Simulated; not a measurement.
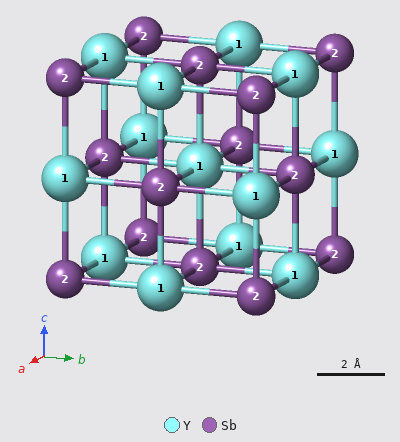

Fig. 1: The structure (ball-and-stick view of the cell 4 times as large as that of the calculation, set on its symmetry axes, seen slightly off an axis; atoms are numbered from 1 in the order of the input).

# YSb: single-point calculation

- system: YSb (2 atoms in the cell)
- method: DFT, PBE, plane waves, PAW, spin-orbit coupling

The structure was built on a prototype by a generator; it need not be a known phase. Figures and captions count atoms from 1; the log counts them from 0 in places.

### The input
```yaml
crystal:
  lattice:
    - [0.0, 3.0950006133, 3.0950006133]
    - [3.0950006133, 0.0, 3.0950006133]
    - [3.0950006133, 3.0950006133, 0.0]
  atoms:
    - { symbol: "Y", position: [0.5, 0.5, 0.5] }
    - { symbol: Sb, position: [0.0, 0.0, 0.0] }
basis:
  ecutwfc: 420
  ecutrho_ratio: 9
kpoints:
  mp_grid: { grid: [8, 8, 8] }
hamiltonian:
  xc: pbe
scf:
  occupations: { method: tetrahedron }
output:
  forces: true
  stress: true
magnetization:
  noncollinear: true
  spin_orbit: true
```

Machine: 4 threads of Intel Xeon @ 2.70GHz, 189 GiB of memory available, shared host.

Run as:
```bash
dft run input.yaml --threads 4 --pin off --max-ram 9216MiB --backend cpu --events-out ev --progress --plain --runs-dir out
```

### What the program printed
```
Warning: output.forces, output.stress, relax.cell or npt_langevin: where a Kohn–Sham band that disperses or a degenerate level is filled in part under the method tetrahedron, the forces or the stress that this run publishes need not agree with its energy (scf.occupations.method in the input reference, under Limitations); prefer a smearing scheme for the forces or the stress
Engine: dft, x86_64-unknown-linux-gnu
Pseudopotentials: kind: paw_fr
Pseudopotential: Y, paw_fr, valence charge 11, recommended cutoff 420 eV (normal), Y.paw#standard-fr
Pseudopotential: Sb, paw_fr, valence charge 15, recommended cutoff 420 eV (normal), Sb.paw#standard-fr
Functional definition: PBE
  parameter kappa = 0.804
  parameter beta = 0.06672455060314922
  exchange = pbe_x(kappa = kappa, mu = beta*pi^2/3)
  correlation = pbe_c(beta = beta)
non-collinear run that drives no moment, with spin-orbit: no starting moment large enough to seed its density (crystal.atoms[].spin), no starting occupations that ask for one, no magnetisation constraint and no magnetic field, so the semilocal B_xc is pinned to zero
Crystal: 2 atoms, lattice volume = 59.294 Å³
Basis set: ecut = 420 eV, 1139 PW (Γ), exchange–correlation on 90×90×90 points (8 copies of the dense FFT grid, shifted against one another)
Bands: 34, of which v1, the nominal top of the filled ones, is band 26 counted from 1 (25 counted from 0)
Symmetry: 48 space group operations + 48 with time reversal
Magnetic group: BNS 225.117 (UNI 1619), of the structure as read, at distance tolerance 3.9e-5 Å
k-points: 29 of 512
Projection manifold: j_resolved (fully-relativistic pseudo-atomic orbitals)
Non-local potential: Y, projectors of the file, l = 0: 3, l = 1: 4, l = 2: 4, l = 3: 2
Non-local potential: Sb, projectors of the file, l = 0: 2, l = 1: 4, l = 2: 4, l = 3: 4
PAW form: soft (Blöchl's): semilocal exchange-correlation on the pseudo side does not see the compensation charge
PAW one-centre angular grid: Y, 590 points (default); XC on 64 Gauss nodes
PAW one-centre angular grid: Sb, 590 points (default); XC on 96 Gauss nodes
Initial density: superposition of atomic densities (chi_scale 0.1, normalization cell, long waves kept (reshape's long-wave potential 0.00 eV rms))
Initial wavefunctions: pseudopotential atomic-orbital guess
Functional: x = pbe(κ = 0.804, μ = 0.2195149727645171), c = pbe(β = 0.06672455060314922)
SCF iter   1: F=—  HF=-10338.790064 eV  |F-HF|=—  |Δ(HF+E_count)|=         —  Δρ=2.78e-2  dr2=5.25e-1  dr2_m=0.00e0 (ungated)  ethr=3.10e-3  |M|=0.00e0 ∫|m|=0.00e0 μB  |m|>n=0.0e0 m-floor=0.0e0 τ_xc=0.0e0  β_m=0.30  ⟨swp⟩=7.1  Hψ=2541  notcnv=0
preconditioner: auto → Kerker (q_TF=auto, 2.378 Å⁻¹)  [metal: no gap  n_scr=14 (ndim 8)  ℏωp=13.6 eV  f_vac=0.000]
spin=Noncollinear: Kerker preconditioning applied to the charge; magnetization (m_x, m_y, m_z) channels mix plain (no charge-response kernel on spin).
SCF iter   2: F=—  HF=-10338.696294 eV  |F-HF|=—  |Δ(HF+E_count)|=   9.38e-2  Δρ=1.99e-2  dr2=2.42e-1  dr2_m=0.00e0 (ungated)  ethr=2.02e-3  |M|=0.00e0 ∫|m|=0.00e0 μB  |m|>n=0.0e0 m-floor=0.0e0 τ_xc=0.0e0  β_m=0.60  ⟨swp⟩=1.9  Hψ=652  notcnv=0  defer=44
SCF iter   3: F=—  HF=-10338.658007 eV  |F-HF|=—  |Δ(HF+E_count)|=   3.83e-2  Δρ=5.08e-3  dr2=1.15e-2  dr2_m=0.00e0 (ungated)  ethr=9.33e-4  |M|=0.00e0 ∫|m|=0.00e0 μB  |m|>n=0.0e0 m-floor=0.0e0 τ_xc=0.0e0  β_m=0.80  ⟨swp⟩=2.6  Hψ=919  notcnv=0  defer=58
SCF iter   4: F=—  HF=-10338.661917 eV  |F-HF|=—  |Δ(HF+E_count)|=   3.91e-3  Δρ=9.84e-4  dr2=9.24e-4  dr2_m=0.00e0 (ungated)  ethr=4.43e-5  |M|=0.00e0 ∫|m|=0.00e0 μB  |m|>n=0.0e0 m-floor=0.0e0 τ_xc=0.0e0  β_m=0.90  ⟨swp⟩=2.1  Hψ=668  notcnv=0  defer=64
SCF iter   5: F=—  HF=-10338.662169 eV  |F-HF|=—  |Δ(HF+E_count)|=   2.52e-4  Δρ=3.05e-4  dr2=7.67e-5  dr2_m=0.00e0 (ungated)  ethr=3.55e-6  |M|=0.00e0 ∫|m|=0.00e0 μB  |m|>n=0.0e0 m-floor=0.0e0 τ_xc=0.0e0  β_m=0.92  ⟨swp⟩=2.2  Hψ=666  notcnv=0  defer=64
SCF iter   6: F=—  HF=-10338.662182 eV  |F-HF|=—  |Δ(HF+E_count)|=   1.30e-5  Δρ=9.74e-5  dr2=8.91e-6  dr2_m=0.00e0 (ungated)  ethr=2.95e-7  |M|=0.00e0 ∫|m|=0.00e0 μB  |m|>n=0.0e0 m-floor=0.0e0 τ_xc=0.0e0  β_m=0.96  ⟨swp⟩=2.4  Hψ=940  notcnv=0  defer=64
SCF iter   7: F=—  HF=-10338.662180 eV  |F-HF|=—  |Δ(HF+E_count)|=   2.06e-6  Δρ=2.67e-5  dr2=5.90e-7  dr2_m=0.00e0 (ungated)  ethr=3.43e-8  |M|=0.00e0 ∫|m|=0.00e0 μB  |m|>n=0.0e0 m-floor=0.0e0 τ_xc=0.0e0  β_m=0.98  ⟨swp⟩=2.7  Hψ=670  notcnv=0  defer=64
SCF iter   8: F=-10338.662180 eV  HF=-10338.662180 eV  |F-HF|=5.24e-9  |Δ(HF+E_count)|=   3.94e-7  Δρ=3.73e-6  dr2=5.18e-9  dr2_m=0.00e0 (ungated)  ethr=3.85e-10  |M|=0.00e0 ∫|m|=0.00e0 μB  |m|>n=0.0e0 m-floor=0.0e0 τ_xc=0.0e0  ⟨swp⟩=8.0  Hψ=1948  notcnv=0
SCF 1 converged in 8 iterations: F = -10338.662180 eV  dr2 = 5.18e-9
  greatest PAW one-centre occupation: 0.995 electrons in one spin orbital (limit 2), on the Sb atom at site 1 (counted from 0), in its partial waves of l = 2
SCF converged after 8 iterations
Stability not checked: this state was not tested for a lower state beside it, because cold or Methfessel-Paxton smearing, or corrected tetrahedra, fill the levels in a way that the test cannot read (fill_not_monotonic; see scf.lower_state_search)
Magnetization: |M| = 0.0000 μB,  M = (+0.0000, +0.0000, +0.0000) μB
Absolute magnetization: 0.0000 μB (∫|m|)
  site 0: m = (+0.0000, +0.0000, +0.0000) μB, |m| = 0.0000 μB  (R = 1.28 Å)
  site 1: m = (+0.0000, +0.0000, +0.0000) μB, |m| = 0.0000 μB  (R = 1.28 Å)
Free energy (F): -10338.662180 eV
Harris-Foulkes:  -10338.662180 eV  (|F-HF|=5.24e-9)
Internal energy: -10338.662164 eV  (E = F + TS)
E sigma→0 (E₀):  -10338.662180 eV
Entropy (-TS):   -0.000016 eV (-0.008 meV/atom)
Fermi energy:    10.092337 eV
--- Per-component energies (eV) ---
  E_band       = -271.338319
  E_kinetic    = 513.438862
  E_local      = -2216.439189  (includes V_loc(G=0)·N_el)
  E_nonlocal   = 413.263480
  E_hartree    = 933.156737
  E_xc         = -312.904047
  E_vxc        = -296.839756  (∫ρ·V_xc dr)
  E_paw        = -7405.742464  (= ΣΔE_a)
  E_vpaw       = -551.075520  (= ΣTr[D̂ρ^β])
  E_aug_tail   = 0.000000  (compensation charges beyond the density's cutoff)
  E_ewald      = -2263.435543
  E_smearing   = -0.000016  (= −TS)
  E_closure    = -0.000000  (closes the sum)
  Σ components = -10338.662180   (vs F -10338.662180, Δ=0.00e0)
--- Forces (eV/Å), atoms counted from 1 ---
  atom   1  Y      0.00000000    -0.00000000     0.00000000
  atom   2  Sb     0.00000000    -0.00000000     0.00000000
  max |Σ_I F_I| component: 5.05e-29 eV/Å
--- Stress (GPa, compression-positive) ---
        0.470584      -0.000000       0.000000
       -0.000000       0.470584      -0.000000
        0.000000      -0.000000       0.470584
  P = ⅓ Tr σ = 0.4706 GPa (4.706 kbar)
--- Band table (eV; the first three rows and the last of 29) ---
  k-point 0: bands = ["-32.8584", "-32.8584", "-18.6331", "-18.6331", "-18.6331", "-18.6331", "-17.4018", "-17.4018", "-17.4018", "-17.4018", "-17.3820", "-17.3820", "-13.8144", "-13.8144", "-12.3691", "-12.3691", "-12.3691", "-12.3691", "0.1980", "0.1980", "10.2086", "10.2086", "11.0173", "11.0173", "11.0173", "11.0173", "11.1076", "11.1076", "11.1076", "11.1076", "11.1605", "11.1605", "11.7134", "11.7134"]
  k-point 1: bands = ["-32.8576", "-32.8576", "-18.6334", "-18.6334", "-18.6330", "-18.6330", "-17.4030", "-17.4030", "-17.4020", "-17.4020", "-17.3816", "-17.3816", "-13.8172", "-13.8172", "-12.3795", "-12.3795", "-12.3681", "-12.3681", "0.3593", "0.3593", "9.2458", "9.2458", "9.8115", "9.8115", "10.0267", "10.0267", "11.3677", "11.3677", "11.3777", "11.3777", "11.6114", "11.6114", "12.6892", "12.6892"]
  k-point 2: bands = ["-32.8559", "-32.8559", "-18.6342", "-18.6342", "-18.6330", "-18.6330", "-17.4059", "-17.4059", "-17.4024", "-17.4024", "-17.3808", "-17.3808", "-13.8241", "-13.8241", "-12.4040", "-12.4040", "-12.3654", "-12.3654", "0.7995", "0.7995", "7.6759", "7.6759", "8.8636", "8.8636", "9.1260", "9.1260", "11.8235", "11.8235", "11.8676", "11.8676", "11.9015", "11.9015", "14.2286", "14.2286"]
  k-point 28: bands = ["-32.8523", "-32.8523", "-18.6331", "-18.6331", "-18.6299", "-18.6299", "-17.4039", "-17.4039", "-17.3985", "-17.3985", "-17.3786", "-17.3786", "-13.8512", "-13.8512", "-12.4306", "-12.4306", "-12.4082", "-12.4082", "1.5633", "1.5633", "7.4373", "7.4373", "7.6987", "7.6987", "7.8809", "7.8809", "12.3047", "12.3047", "12.4090", "12.4090", "12.7924", "12.7924", "13.5748", "13.5748"]
```

### Key numbers

- outcome: converged
- space group (tolerance 0.01 Å): Fm-3m (225)
- electrons treated: 26
- free energy: −10338.6622 eV
- Fermi energy: 10.092 eV
- net moment of the cell: 0.00 μB
- integrated absolute moment: 0.00 μB
- pressure: 0.47 GPa
- largest force (length of the vector): under 0.001 eV/Å
- wall time: 3.5 s (CPU time 11 s)
- peak memory: 0.7 GiB

### Notes

Settings chosen away from the usual ones: basis.ecutrho_ratio = 9, scf.occupations.width = null, scf.occupations.method = "tetrahedron". Warnings of the run: forces and stress from tetrahedron occupations may miss the slope of the energy.
